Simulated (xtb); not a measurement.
BSi2NH7: geometry relaxation (part 1 of 3)

BSi2NH7, multiplicity 2, computed with GFN2-xTB, ALPB solvent hexane (xtb 6.7.1).

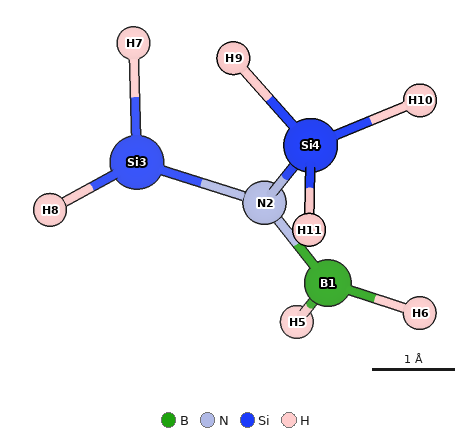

*The structure as given in the input (ball-and-stick view, seen at a tilt; atoms are numbered from 1 in the order of the input).*

Bond lengths as drawn: B–H 1.17 to 1.29 Å, B–N 1.41 Å, H–Si 1.46 Å and N–Si 1.76 Å.

Input file (struc.tmol):
```
$coord
     -0.199199810249      3.012285803616      0.864736784903  b
     -0.468655858359      0.573084013732     -0.153069705821  n
     -2.636984305539     -0.051375984150     -2.593216358766  si
      1.488609077960     -1.881216687887      0.933617302145  si
     -1.493926767275      4.654968031969      0.129387658027  h
      1.465010178116      3.417191751161      2.602322948961  h
     -4.182950350834     -2.231382938780     -1.896455439356  h
     -1.266630509005     -0.346116567808     -4.974687015542  h
      0.585263298606     -4.193844621942     -0.289829185460  h
      1.229829982454     -2.075499430759      3.675798881590  h
      4.090648568003     -1.353529564846      0.160700419912  h
$end
```

File .CHRG:
```
0
```

File .UHF:
```
1
```

Machine: 1 thread of Intel Xeon @ 2.50GHz (Skylake/Cascade Lake), 128 GiB of memory available, shared host.

Run as:
```bash
xtb struc.tmol --pop --ohess --alpb hexane --gfn2 --parallel 1 > out.txt
```

Output:
```
* xtb version 6.7.1
   ID    Z sym.   atoms
    1    5 b      1
    2    7 n      2
    3   14 si     3, 4
    4    1 h      5-11

           -------------------------------------------------
          |                Calculation Setup                |
           -------------------------------------------------

          program call               : xtb struc.tmol --pop --ohess --alpb hexane --gfn2 --parallel 1
          coordinate file            : struc.tmol
          omp threads                :                     1

           -------------------------------------------------
          |                 G F N 2 - x T B                 |
           -------------------------------------------------

      * Hamiltonian:
        H0-scaling (s, p, d)           1.850000    2.230000    2.230000
        zeta-weighting                 0.500000
      * Dispersion:
        s8                             2.700000
        a1                             0.520000
        a2                             5.000000
        s9                             5.000000
      * Repulsion:
        kExp                           1.500000    1.000000
        rExp                           1.000000
      * Coulomb:
        alpha                          2.000000
        third order                    shell-resolved
        anisotropic                    true
        a3                             3.000000
        a5                             4.000000
        cn-shift                       1.200000
        cn-exp                         4.000000
        max-rad                        5.000000

      * Solvation model:               ALPB
        Solvent                        hexane
        Parameter file                 internal GFN2-xTB/ALPB
        Dielectric constant                1.8800E+00
        Reference state                gsolv [1 M gas/solution]
        Free energy shift                  4.8134E-03 Eh       3.0204E+00 kcal/mol
        Temperature                        2.9815E+02 K
        Density                            6.6000E-01 kg/L
        Solvent mass                       8.6180E+01 g/mol
        Interaction kernel             P16
        Born radius scaling (c1)           1.1040E+00
        Born radii integrator          GBOBC
        Born offset                        0.0000E+00 a0       0.0000E+00 AA
        H-bond correction              false
        Ion screening                  false
        Surface tension                    1.0000E-05 Eh       1.5569E+01 dyn/cm
        Grid points                               230 per atom

          ...................................................
          :                      SETUP                      :
          :.................................................:
          :  # basis functions                  35          :
          :  # atomic orbitals                  33          :
          :  # shells                           17          :
          :  # electrons                        23          :
          :  max. iterations                   250          :
          :  Hamiltonian                  GFN2-xTB          :
          :  restarted?                      false          :
          :  GBSA solvation                   true          :
          :  PC potential                    false          :
          :  electronic temp.          300.0000000     K    :
          :  accuracy                    1.0000000          :
          :  -> integral cutoff          0.2500000E+02      :
          :  -> integral neglect         0.1000000E-07      :
          :  -> SCF convergence          0.1000000E-05 Eh   :
          :  -> wf. convergence          0.1000000E-03 e    :
          :  Broyden damping             0.4000000          :
          :  net charge                          0          :
          :  unpaired electrons                  1          :
          ...................................................

 iter      E             dE          RMSdq      gap      omega  full diag
   1    -11.1093068 -0.111093E+02  0.818E+00    2.69       0.0  T
   2    -11.2703840 -0.161077E+00  0.603E+00    0.72       1.0  T
   3    -11.2803585 -0.997447E-02  0.337E+00    2.23       1.0  T
   4    -11.2786650  0.169349E-02  0.200E+00    1.43       1.0  T
   5    -11.2995826 -0.209175E-01  0.592E-01    1.97       1.0  T
   6    -11.2997644 -0.181797E-03  0.289E-01    1.98       1.0  T
   7    -11.2997578  0.659578E-05  0.142E-01    1.94       1.0  T
   8    -11.2997861 -0.283749E-04  0.644E-02    1.97       1.0  T
   9    -11.2997972 -0.111109E-04  0.261E-02    1.97       1.2  T
  10    -11.2997975 -0.261157E-06  0.167E-02    1.97       1.8  T
  11    -11.2997976 -0.988364E-07  0.662E-03    1.98       4.6  T
  12    -11.2997978 -0.178765E-06  0.240E-03    1.97      12.6  T
  13    -11.2997978 -0.383706E-07  0.114E-03    1.97      26.5  T
  14    -11.2997978 -0.312372E-08  0.363E-04    1.97      83.0  T
  15    -11.2997978 -0.562641E-09  0.765E-05    1.97     393.9  T

   *** convergence criteria satisfied after 15 iterations ***

         #    Occupation            Energy/Eh            Energy/eV
      -------------------------------------------------------------
         1        2.0000           -0.7362644             -20.0348
       ...           ...                  ...                  ...
         6        2.0000           -0.4440032             -12.0819
         7        2.0000           -0.4345494             -11.8247
         8        2.0000           -0.4284430             -11.6585
         9        2.0000           -0.4193522             -11.4112
        10        2.0000           -0.3956351             -10.7658
        11        2.0000           -0.3948847             -10.7454
        12        1.0000           -0.2803682              -7.6292 (HOMO)
        13                         -0.2078086              -5.6548 (LUMO)
        14                         -0.1938116              -5.2739
        15                         -0.1692215              -4.6048
        16                         -0.1678359              -4.5670
        17                         -0.1549507              -4.2164
       ...                                ...                  ...
        33                          0.7919196              21.5492
      -------------------------------------------------------------
                  HL-Gap            0.0725597 Eh            1.9744 eV
             Fermi-level           -0.2908574 Eh           -7.9146 eV

 SCC (total)                   0 d,  0 h,  0 min,  0.015 sec
 SCC setup                      ...        0 min,  0.000 sec (  1.862%)
 Dispersion                     ...        0 min,  0.000 sec (  0.363%)
 classical contributions        ...        0 min,  0.000 sec (  0.106%)
 integral evaluation            ...        0 min,  0.001 sec (  8.883%)
 iterations                     ...        0 min,  0.009 sec ( 55.562%)
 molecular gradient             ...        0 min,  0.005 sec ( 31.640%)
 printout                       ...        0 min,  0.000 sec (  1.467%)

         :::::::::::::::::::::::::::::::::::::::::::::::::::::
         ::                     SUMMARY                     ::
         :::::::::::::::::::::::::::::::::::::::::::::::::::::
         :: total energy             -11.193775276169 Eh    ::
         :: total w/o Gsasa/hb       -11.192014587442 Eh    ::
         :: gradient norm              0.044561295863 Eh/a0 ::
         :: HOMO-LUMO gap              1.974448595236 eV    ::
         ::.................................................::
         :: SCC energy               -11.299788309066 Eh    ::
         :: -> isotropic ES            0.057240977394 Eh    ::
         :: -> anisotropic ES          0.001481391535 Eh    ::
         :: -> anisotropic XC          0.002325624650 Eh    ::
         :: -> dispersion             -0.008630344752 Eh    ::
         :: -> Gsolv                  -0.004135245486 Eh    ::
         ::    -> Gelec               -0.002374556760 Eh    ::
         ::    -> Gsasa               -0.006574044546 Eh    ::
         ::    -> Ghb                  0.000000000000 Eh    ::
         ::    -> Gshift               0.004813355820 Eh    ::
         :: repulsion energy           0.106013032898 Eh    ::
         :: add. restraining           0.000000000000 Eh    ::
         :: total charge               0.000000000000 e     ::
         :::::::::::::::::::::::::::::::::::::::::::::::::::::

      -----------------------------------------------------------
     |                   =====================                   |
     |                        A N C O P T                        |
     |                   =====================                   |
     |               Approximate Normal Coordinate               |
     |                Rational Function Optimizer                |
      -----------------------------------------------------------
      -----------------------------------------------------------
     |                   =====================                   |
     |                        A N C O P T                        |
     |                   =====================                   |
     |               Approximate Normal Coordinate               |
     |                Rational Function Optimizer                |
      -----------------------------------------------------------

          ...................................................
          :                      SETUP                      :
          :.................................................:
          :   optimization level            normal          :
          :   max. optcycles                   200          :
          :   ANC micro-cycles                  20          :
          :   degrees of freedom                27          :
          :.................................................:
          :   RF solver                   davidson          :
          :   write xtbopt.log                true          :
          :   linear?                        false          :
          :   energy convergence         0.5000000E-05 Eh   :
          :   grad. convergence          0.1000000E-02 Eh/α :
          :   maxmium RF displ.          1.0000000          :
          :   Hlow (freq-cutoff)         0.1000000E-01      :
          :   Hmax (freq-cutoff)         5.0000000          :
          :   S6 in model hess.         20.0000000          :
          ...................................................

generating ANC from exact Hessian ...
Using Lindh-Hessian (1995)
 Shifting diagonal of input Hessian by    8.2702819313019635E-003
 Lowest  eigenvalues of input Hessian
    0.000000    0.000000    0.000000    0.000000    0.000000    0.000000
    0.010000    0.010632    0.011863    0.013776    0.014903    0.019031
    0.027643    0.028873    0.031710    0.035263    0.037570    0.039416
 Highest eigenvalues
    0.625945    0.631640    0.682591    0.816552    1.325367    1.477780

........................................................................
.............................. CYCLE    1 ..............................
........................................................................

 iter      E             dE          RMSdq      gap      omega  full diag
   1    -11.2997978 -0.112998E+02  0.262E-05    1.97       0.0  T
   2    -11.2997978 -0.238209E-11  0.143E-05    1.97    2113.1  T
   3    -11.2997978 -0.968114E-12  0.923E-06    1.97    3267.8  T
     SCC iter.                  ...        0 min,  0.002 sec
     gradient                   ...        0 min,  0.005 sec
 * total energy  :   -11.1937753 Eh     change       -0.5283951E-10 Eh
   gradient norm :     0.0445612 Eh/α   predicted     0.0000000E+00 (-100.00%)
   displ. norm   :     0.1512503 α      lambda       -0.5279965E-02
   maximum displ.:     0.0827922 α      in ANC's #17, #19, #18, ...

........................................................................
.............................. CYCLE    2 ..............................
........................................................................

 iter      E             dE          RMSdq      gap      omega  full diag
   1    -11.3078423 -0.113078E+02  0.237E-01    2.04       0.0  T
   2    -11.3078501 -0.782218E-05  0.144E-01    2.04       1.0  T
   3    -11.3078491  0.103109E-05  0.352E-02    2.02       1.0  T
   4    -11.3078521 -0.296681E-05  0.171E-02    2.03       1.8  T
   5    -11.3078520  0.371602E-07  0.117E-02    2.03       2.6  T
   6    -11.3078522 -0.218689E-06  0.401E-03    2.03       7.5  T
   7    -11.3078522 -0.611816E-08  0.148E-03    2.03      20.3  T
   8    -11.3078522 -0.140905E-08  0.671E-04    2.03      45.0  T
   9    -11.3078522 -0.142668E-09  0.359E-04    2.03      84.0  T
     SCC iter.                  ...        0 min,  0.006 sec
     gradient                   ...        0 min,  0.005 sec
 * total energy  :   -11.1975460 Eh     change       -0.3770737E-02 Eh
   gradient norm :     0.0192111 Eh/α   predicted    -0.2700375E-02 ( -28.39%)
   displ. norm   :     0.0861171 α      lambda       -0.1268241E-02
   maximum displ.:     0.0422957 α      in ANC's #19, #17, #18, ...

........................................................................
.............................. CYCLE    3 ..............................
........................................................................

 iter      E             dE          RMSdq      gap      omega  full diag
   1    -11.3119243 -0.113119E+02  0.123E-01    2.06       0.0  T
   2    -11.3119271 -0.287632E-05  0.776E-02    2.05       1.0  T
   3    -11.3119276 -0.480714E-06  0.142E-02    2.05       2.1  T
   4    -11.3119277 -0.865681E-07  0.858E-03    2.05       3.5  T
   5    -11.3119278 -0.834263E-07  0.471E-03    2.05       6.4  T
   6    -11.3119278 -0.342133E-07  0.205E-03    2.05      14.7  T
   7    -11.3119278 -0.662851E-09  0.889E-04    2.05      33.9  T
   8    -11.3119278 -0.438700E-09  0.413E-04    2.05      73.1  T
     SCC iter.                  ...        0 min,  0.006 sec
     gradient                   ...        0 min,  0.005 sec
 * total energy  :   -11.1979042 Eh     change       -0.3581943E-03 Eh
   gradient norm :     0.0090203 Eh/α   predicted    -0.6388241E-03 (  78.35%)
   displ. norm   :     0.0342369 α      lambda       -0.2457449E-03
   maximum displ.:     0.0172383 α      in ANC's #17, #19, #18, ...

........................................................................
.............................. CYCLE    4 ..............................
........................................................................
```

The xtb run behind this (11 atoms in its input) took 0.68 s of wall time on one thread of Intel Xeon Platinum 8259CL (Skylake/Cascade Lake). The machine was shared, so the time is rough.
